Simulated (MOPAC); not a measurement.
## C3H7FSn (charge +1): geometry relaxation (part 1 of 2)

System: C3H7FSn, charge +1, multiplicity 2.
Method: PM7-, unrestricted (MOPAC 23.2.5).

The geometry was optimised with PM7-.

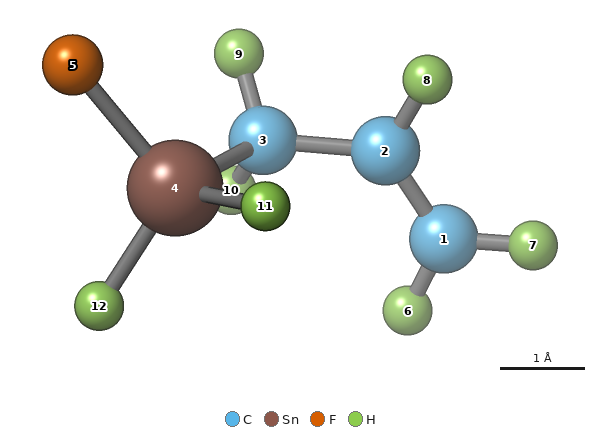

The input geometry (ball-and-stick view, seen at a tilt; atoms are numbered from 1 in the order of the input). Sticks mark near contacts. Bond lengths as drawn: C–C 1.34 to 1.48 Å, C–H 1.08 to 1.11 Å, C–Sn 2.15 Å, F–Sn 1.97 Å and H–Sn 1.71 Å.

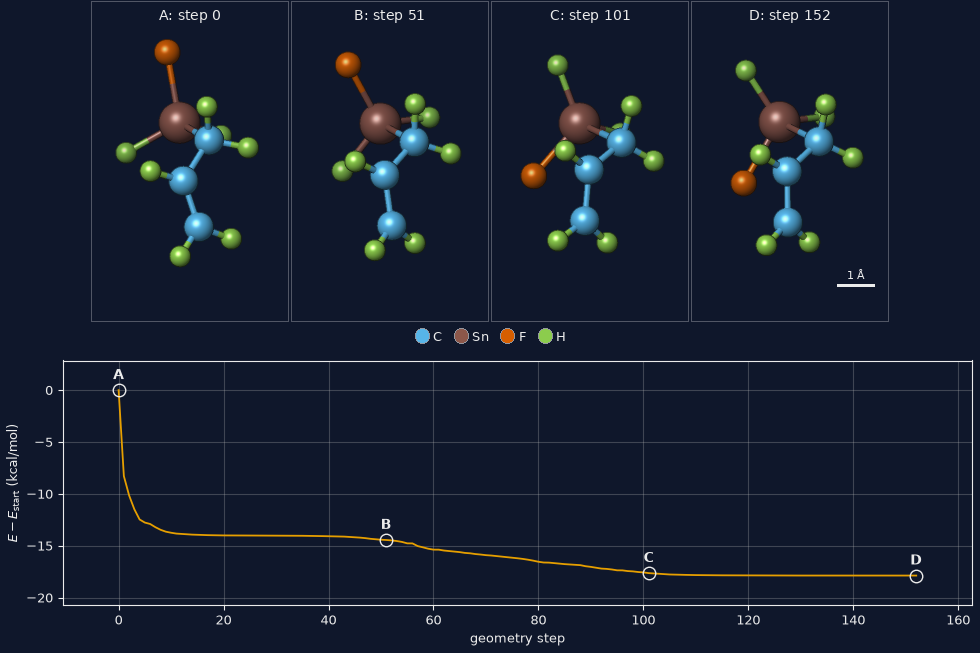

Frames of the relaxation (ball-and-stick view, seen at an oblique angle) above the curves, on which the letters mark them (steps are counted from 0).

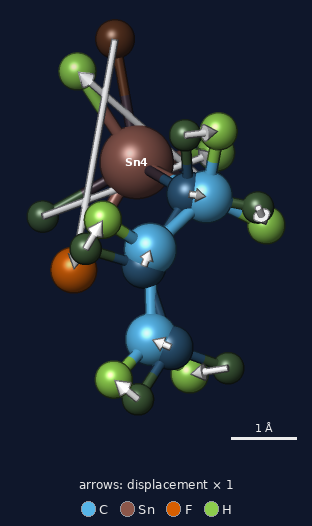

Start (faint) and end (solid) with the displacements as white arrows, at true length (ball-and-stick view, seen at an oblique angle). The two geometries are laid on each other by the best rigid fit. F5 moves most after the best rigid fit: 3.66 Å. By element the largest moves are F 3.66 Å, H 3.11 Å, C 0.33 Å, Sn 0.05 Å. Among the contacts that change: C3–Sn4 2.152 → 2.311 Å, C2–C3 1.478 → 1.394 Å, C1–C2 1.337 → 1.408 Å, Sn4–F5 1.966 → 1.948 Å. Among the angles that change: C3–Sn4–F5 106.4° → 90.9°, Sn4–C3–H9 107.1° → 99.1°, Sn4–C3–H10 108.9° → 101.0°. Over 152 geometry steps the energy falls by 17.9 kcal/mol. The largest force component goes from 4.3 to 0.00058 eV/Å. (Atoms are counted from 1 in the order of the input.)

These pictures come from the run below.

Input file (calc.mop)
```
doublet disp gnorm=0.05 cycles=300 charge=1 uhf pm7- aux(precision=6) t=10m threads=1
C3H7FSn, PM7-

C -1.194072 1 -1.844538 1 -0.031846 1
C -0.662117 1 -0.879263 1 0.724771 1
C 0.647360 1 -0.247031 1 0.458312 1
Sn 0.485119 1 1.608473 1 -0.619799 1
F 1.527163 1 2.933209 1 0.392826 1
H -0.718748 1 -2.255705 1 -0.904635 1
H -2.145941 1 -2.301602 1 0.172856 1
H -1.187382 1 -0.515206 1 1.612078 1
H 1.181265 1 -0.029648 1 1.402065 1
H 1.314875 1 -0.926213 1 -0.098041 1
H -1.142207 1 2.118192 1 -0.709175 1
H 1.168789 1 1.434277 1 -2.174930 1
```

Launched with:
```bash
mopac calc.mop
```

Log
```
MOPAC v23.2.5
PM7- CALCULATION RESULTS

 *  PM7        - The PM7 Hamiltonian to be used
 *  DOUBLET    - SPIN STATE DEFINED AS A DOUBLET
 *  UHF        - UNRESTRICTED HARTREE-FOCK CALCULATION
 *
 *
 *
 *                 CHARGE ON SYSTEM = +1
 *
 *
 *
 *  THREADS=1  - MULTI-THREADING NOT USED
 *  CYCLES=    - DO A MAXIMUM OF 300 STEPS
 *  GNORM      - EXIT WHEN GRADIENT NORM DROPS BELOW 0.050
 *  AUX        - OUTPUT AUXILIARY INFORMATION
 *  DISP       - PRINT DISPERSION AND HYDROGEN BOND ENERGIES
doublet disp gnorm=0.05 cycles=300 charge=1 uhf pm7- aux(precision=6) t=10m threads=1
 C3H7FSn, PM7-

   ATOM   CHEMICAL          X               Y               Z
  NUMBER   SYMBOL      (ANGSTROMS)     (ANGSTROMS)     (ANGSTROMS)

     1       C         -1.19407200  *  -1.84453800  *  -0.03184600  *
     2       C         -0.66211700  *  -0.87926300  *   0.72477100  *
     3       C          0.64736000  *  -0.24703100  *   0.45831200  *
     4      Sn          0.48511900  *   1.60847300  *  -0.61979900  *
     5       F          1.52716300  *   2.93320900  *   0.39282600  *
     6       H         -0.71874800  *  -2.25570500  *  -0.90463500  *
     7       H         -2.14594100  *  -2.30160200  *   0.17285600  *
     8       H         -1.18738200  *  -0.51520600  *   1.61207800  *
     9       H          1.18126500  *  -0.02964800  *   1.40206500  *
    10       H          1.31487500  *  -0.92621300  *  -0.09804100  *
    11       H         -1.14220700  *   2.11819200  *  -0.70917500  *
    12       H          1.16878900  *   1.43427700  *  -2.17493000  *

          CARTESIAN COORDINATES

    NO.       ATOM           X           Y           Z

     1         C         -1.1941     -1.8445     -0.0318
     2         C         -0.6621     -0.8793      0.7248
     3         C          0.6474     -0.2470      0.4583
     4        Sn          0.4851      1.6085     -0.6198
     5         F          1.5272      2.9332      0.3928
     6         H         -0.7187     -2.2557     -0.9046
     7         H         -2.1459     -2.3016      0.1729
     8         H         -1.1874     -0.5152      1.6121
     9         H          1.1813     -0.0296      1.4021
    10         H          1.3149     -0.9262     -0.0980
    11         H         -1.1422      2.1182     -0.7092
    12         H          1.1688      1.4343     -2.1749

           Empirical Formula: C3 H7 Sn F  =    12 atoms

      MOLECULAR POINT GROUP   :   C1

 DOUBLET STATE CALCULATION

          UHF CALCULATION, NO. OF ALPHA ELECTRONS =   15
                           NO. OF BETA  ELECTRONS =   14

          Geometry optimization using EF

          DIAGONAL MATRIX USED AS START HESSIAN

 CYCLE:     1 TIME:   0.020 TIME LEFT: 10.00M  GRAD.:   200.768 HEAT:  171.9029
 CYCLE:     2 TIME:   0.012 TIME LEFT: 10.00M  GRAD.:    80.730 HEAT:  163.6221
 CYCLE:     3 TIME:   0.004 TIME LEFT: 10.00M  GRAD.:    89.004 HEAT:  161.7567
 CYCLE:     4 TIME:   0.004 TIME LEFT: 10.00M  GRAD.:    63.519 HEAT:  160.4214
 CYCLE:     5 TIME:   0.004 TIME LEFT: 10.00M  GRAD.:    26.640 HEAT:  159.4386
 CYCLE:     6 TIME:   0.004 TIME LEFT: 10.00M  GRAD.:    17.255 HEAT:  159.1404
 CYCLE:     7 TIME:   0.004 TIME LEFT: 10.00M  GRAD.:    21.835 HEAT:  159.0075
 CYCLE:     8 TIME:   0.004 TIME LEFT: 10.00M  GRAD.:    14.171 HEAT:  158.6990
 CYCLE:     9 TIME:   0.004 TIME LEFT: 10.00M  GRAD.:    17.423 HEAT:  158.4446
 CYCLE:    10 TIME:   0.004 TIME LEFT: 10.00M  GRAD.:    12.430 HEAT:  158.2638
[... 133 lines of further cycles ...]
 CYCLE:   144 TIME:   0.004 TIME LEFT:  9.99M  GRAD.:     0.186 HEAT:  154.0349
 CYCLE:   145 TIME:   0.004 TIME LEFT:  9.99M  GRAD.:     0.150 HEAT:  154.0349
 CYCLE:   146 TIME:   0.004 TIME LEFT:  9.99M  GRAD.:     3.351 HEAT:  154.0427
 CYCLE:   147 TIME:   0.004 TIME LEFT:  9.99M  GRAD.:     0.164 HEAT:  154.0348
 CYCLE:   148 TIME:   0.004 TIME LEFT:  9.99M  GRAD.:     0.113 HEAT:  154.0348
 CYCLE:   149 TIME:   0.000 TIME LEFT:  9.99M  GRAD.:     0.113 HEAT:  154.0348
 CYCLE:   150 TIME:   0.004 TIME LEFT:  9.99M  GRAD.:     0.077 HEAT:  154.0348
 CYCLE:   151 TIME:   0.004 TIME LEFT:  9.99M  GRAD.:     0.092 HEAT:  154.0347
 CYCLE:   152 TIME:   0.004 TIME LEFT:  9.99M  GRAD.:     0.062 HEAT:  154.0347
 CYCLE:   153 TIME:   0.000 TIME LEFT:  9.99M  GRAD.:     0.032 HEAT:  154.0347

     GRADIENT =  0.03207 IS LESS THAN CUTOFF =  0.05000

 -------------------------------------------------------------------------------
 doublet disp gnorm=0.05 cycles=300 charge=1 uhf pm7- aux(precision=6) t=10m threads=1
 C3H7FSn, PM7-

     GEOMETRY OPTIMISED USING EIGENVECTOR FOLLOWING (EF).
     SCF FIELD WAS ACHIEVED

                              PM7- CALCULATION

          FINAL HEAT OF FORMATION =        154.03472 KCAL/MOL =     644.48127 KJ/MOL

          TOTAL ENERGY            =     -23281.37775 KCAL/MOL = ELECTRONIC ENERGY + CORE-CORE REPULSION
          ENERGY OF ATOMS         =      23435.41247 KCAL/MOL
                              SUM =        154.03472 KCAL/MOL
          DISPERSION ENERGY       =          0.00000 KCAL/MOL
                              SUM =        154.03472 KCAL/MOL = FINAL HEAT OF FORMATION

          TOTAL ENERGY            =      -1009.57609 EV
          ELECTRONIC ENERGY       =      -3034.37949 EV
          CORE-CORE REPULSION     =       2024.80340 EV
          COSMO AREA              =        140.62 SQUARE ANGSTROMS
          COSMO VOLUME            =        137.53 CUBIC ANGSTROMS

          GRADIENT NORM           =          0.03207          =       0.00926 PER ATOM
          IONIZATION POTENTIAL    =         14.756010 EV
          ALPHA SOMO LUMO (EV)    =        -14.756 -4.932
          BETA  SOMO LUMO (EV)    =        -16.684 -6.945
          NO. OF ALPHA ELECTRONS  =         15
          NO. OF BETA  ELECTRONS  =         14
          MOLECULAR WEIGHT        =        180.7767         POINT GROUP:  C1

          MOLECULAR DIMENSIONS (Angstroms)

            Atom       Atom       Distance
            H    11    H     7     5.89431
            H    12    H     6     3.91136
            F     5    H     9     3.84431

          SCF CALCULATIONS        =        163

          WALL-CLOCK TIME         =      0.586 SECONDS
          COMPUTATION TIME        =      0.585 SECONDS

   ATOM   CHEMICAL          X               Y               Z
  NUMBER   SYMBOL      (ANGSTROMS)     (ANGSTROMS)     (ANGSTROMS)

     1       C         -1.30384375  *  -0.97635995  *   0.96730056  *
     2       C          0.08751727  *  -0.79612427  *   0.84968546  *
     3       C          0.73348698  *  -0.62282313  *  -0.37332852  *
     4      Sn          0.85239634  *   1.65911823  *  -0.71728642  *
     5       F         -0.77912547  *   1.93006524  *   0.31157377  *
     6       H         -1.99247390  *  -0.85350440  *   0.13946843  *
     7       H         -1.77313005  *  -1.24806420  *   1.90897977  *
     8       H          0.68582698  *  -0.81281028  *   1.78178690  *
     9       H          1.81188562  *  -0.86491250  *  -0.43546287  *
    10       H          0.21292031  *  -0.94856017  *  -1.29303588  *
    11       H          0.74316676  *   1.86552612  *  -2.41730110  *
    12       H          2.30367430  *   2.20532451  *   0.01699406  *

                             CARTESIAN COORDINATES

   1    C       -1.303843746    -0.976359950     0.967300564
   2    C        0.087517266    -0.796124270     0.849685461
   3    C        0.733486975    -0.622823132    -0.373328521
   4   Sn        0.852396342     1.659118227    -0.717286425
   5    F       -0.779125466     1.930065238     0.311573774
   6    H       -1.992473897    -0.853504398     0.139468427
   7    H       -1.773130046    -1.248064203     1.908979767
   8    H        0.685826980    -0.812810279     1.781786905
   9    H        1.811885616    -0.864912496    -0.435462871
  10    H        0.212920308    -0.948560167    -1.293035881
  11    H        0.743166765     1.865526119    -2.417301099
  12    H        2.303674303     2.205324505     0.016994063

           Empirical Formula: C3 H7 Sn F  =    12 atoms

      MOLECULAR POINT GROUP   :   C1

          ALPHA EIGENVALUES
 -40.87140 -33.51056 -28.73916 -24.59941 -21.62242 -20.29374 -18.81272 -18.75505
 -18.23976 -18.00035 -17.59651 -17.54761 -17.17407 -16.84352 -14.75601  -4.93227
  -3.42913  -2.03131  -0.80800  -0.65456  -0.47887  -0.01389   0.15213   0.66825
   1.10131   1.21195   1.37144

           BETA EIGENVALUES
 -40.87162 -33.34333 -28.45774 -24.47683 -21.50073 -20.15299 -18.76901 -18.41015
 -18.11796 -17.94079 -17.49554 -17.35343 -16.83511 -16.68391  -6.94544  -3.79407
  -3.23313  -1.64617  -0.70105  -0.53707  -0.38002   0.01657   0.18074   0.72875
   1.20154   1.36907   1.47071

              NET ATOMIC CHARGES AND DIPOLE CONTRIBUTIONS

  ATOM NO.   TYPE          CHARGE      No. of ELECS.   s-Pop       p-Pop
    1          C          -0.110830        4.1108     1.15421     2.95662
    2          C           0.097326        3.9027     1.12038     2.78229
    3          C          -0.605450        4.6055     1.08018     3.52527
    4         Sn           1.192140        2.8079     0.86115     1.94671
    5          F          -0.614822        7.6148     1.96518     5.64964
    6          H           0.180900        0.8191     0.81910
    7          H           0.189659        0.8103     0.81034
    8          H           0.181010        0.8190     0.81899
    9          H           0.211482        0.7885     0.78852
   10          H           0.210021        0.7900     0.78998
   11          H           0.036361        0.9636     0.96364
   12          H           0.032203        0.9678     0.96780
 DIPOLE           X         Y         Z       TOTAL
 POINT-CHG.     3.381    -3.419    -1.164     4.947
 HYBRID        -1.812    -0.970     1.235     2.398
 SUM            1.569    -4.389     0.071     4.661

          ATOMIC ORBITAL ELECTRON POPULATIONS

     Atom    s        px        py        pz
    1  C   1.15421   1.01305   0.78450   1.15907
    2  C   1.12038   1.01671   0.70845   1.05712
    3  C   1.08018   1.18526   1.23636   1.10365
    4 Sn   0.86115   0.68459   0.37054   0.89158
    5  F   1.96518   1.76985   1.97804   1.90175
    6  H   0.81910
    7  H   0.81034
    8  H   0.81899
    9  H   0.78852
   10  H   0.78998
   11  H   0.96364
   12  H   0.96780

                    (SZ)    =    0.500000
                    (S**2)  =    0.770966

          ATOMIC ORBITAL SPIN POPULATIONS

    Atom   Total    s     px     py     pz
         Atomic
    1  C  0.7300  0.017  0.028  0.620  0.066
    2  C -0.0036 -0.005 -0.016  0.023 -0.007
    3  C  0.2573  0.005  0.006  0.240  0.006
    4 Sn  0.0602  0.006  0.003  0.047  0.004
    5  F -0.0004 -0.000 -0.001  0.001 -0.000
    6  H -0.0205 -0.021
    7  H -0.0198 -0.020
    8  H  0.0014  0.001
    9  H  0.0019  0.002
   10  H -0.0005 -0.001
   11  H -0.0016 -0.002
   12  H -0.0041 -0.004

 *                    *
 * JOB ENDED NORMALLY *
 *                    *

 TOTAL JOB TIME:             0.59 SECONDS

 == MOPAC DONE ==
```

Trajectory as extended XYZ (Å, eV, eV/Å), 18 of the 153 frames kept, from step=0 to step=152
```
12
Properties=species:S:1:pos:R:3:forces:R:3 step=0 energy=7.45442
C    -1.1941   -1.8445   -0.0318   -1.2873  -2.5494  -2.2086
C    -0.6621   -0.8793    0.7248    3.8038   4.3323   1.7109
C     0.6474   -0.2470    0.4583   -2.3761  -3.4593   1.3819
Sn    0.4851    1.6085   -0.6198    0.3183   2.1231  -0.5461
F     1.5272    2.9332    0.3928   -0.2387  -0.5226  -0.0664
H    -0.7187   -2.2557   -0.9046    0.1666  -0.2172  -0.4544
H    -2.1459   -2.3016    0.1729   -0.4628  -0.3105   0.1287
H    -1.1874   -0.5152    1.6121   -0.2430   0.1731   0.3746
H     1.1813   -0.0296    1.4021    0.1819   0.6906   0.1934
H     1.3149   -0.9262   -0.0980    0.2586   0.1592  -0.4918
H    -1.1422    2.1182   -0.7092   -0.1330  -0.1786   0.0440
H     1.1688    1.4343   -2.1749    0.0117  -0.2408  -0.0661
12
Properties=species:S:1:pos:R:3:forces:R:3 step=9 energy=6.86297
C    -1.2005   -1.8702   -0.0244   -0.0171   0.0735   0.0627
C    -0.6229   -0.8569    0.7637    0.0086   0.0162  -0.0690
C     0.6410   -0.3386    0.5106   -0.0507   0.0746   0.1318
Sn    0.4861    1.6843   -0.6828   -0.1122  -0.1666  -0.2131
F     1.5174    2.8268    0.4948    0.0537  -0.0489   0.0664
H    -0.7185   -2.2740   -0.8990    0.0231  -0.0745  -0.1127
H    -2.1612   -2.3235    0.2130    0.1084   0.0544   0.0168
H    -1.2170   -0.4994    1.6265    0.0939   0.0770   0.0296
H     1.2022    0.1327    1.3604   -0.1193  -0.0425  -0.1526
H     1.3211   -0.9052   -0.1500    0.0004   0.0326   0.0024
H    -1.1931    2.0442   -0.7263    0.0688  -0.0306   0.0032
H     1.1776    1.3159   -2.2236   -0.0576   0.0349   0.2344
```
